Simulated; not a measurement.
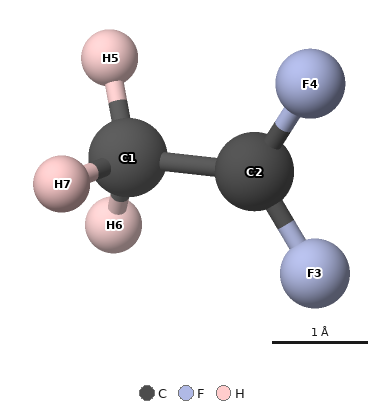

Fig. 1: The input geometry (ball-and-stick view, seen at a tilt; atoms are numbered from 1 in the order of the input).

Single-point calculation of C2H3F2 (charge +1)

C2H3F2, charge +1, computed with HF/def2-TZVP, RHF.

The geometry was optimised with wB97X-V/def2-SVP.

Input file:
```yaml
crystal:
  periodic: [false, false, false]
  atoms:
    - {symbol: C, position_ang: [-0.043849, 0.633109, -0.157717]}
    - {symbol: C, position_ang: [0.015150, -0.773018, 0.194505]}
    - {symbol: F, position_ang: [0.421341, -1.175806, 1.304208]}
    - {symbol: F, position_ang: [-0.302529, -1.682863, -0.599195]}
    - {symbol: H, position_ang: [-0.809114, 0.807693, -0.929521]}
    - {symbol: H, position_ang: [-0.169924, 1.253582, 0.742741]}
    - {symbol: H, position_ang: [0.950125, 0.869304, -0.600921]}
basis:
  gaussian:
    orbitals: def2-TZVP
total_charge: 1
hamiltonian:
  xc: hf
```

Run as:
```bash
dft run input.yaml --threads 1 --pin off --max-ram 3480MiB --events-out events.jsonl --progress --plain --runs-dir runs
```

Output:
```
Functional definition: HF
  name "HF"
  exchange = exact_x
  correlation = 0
992 factors; their error is unknown
mean field evaluation 1: about -7510.6710 eV, gradient 5.0e1 eV
mean field evaluation 2: about -7513.4947 eV, gradient 3.0e1 eV
mean field evaluation 4: about -7514.6252 eV, gradient 1.1e0 eV
mean field evaluation 8: about -7514.7638 eV, gradient 6.7e-1 eV
mean field -7514.76426411 eV, -276.1624930159 hartree, gradient 3.1e-5 eV, S^2 0.000000; 0 other end points of the search recorded, 0 dependent functions left out
reference -7514.76426411 eV, -276.1624930159 hartree; 16, 16 occupied and 126, 126 virtual orbitals, 992 factors
Total energy: -7514.76426411 eV, -276.1624930159 hartree
```

Summary:

| quantity | value |
| --- | --- |
| outcome | converged |
| total energy | −276.162493 hartree |
| basis functions | 142 |
| SCF solution under orbital rotations | stable |
| hardware | 1 thread of Arm Neoverse V2, 24 GiB of memory available, shared host |
| wall time | 0.99 s |
| peak memory | 0.21 GiB |
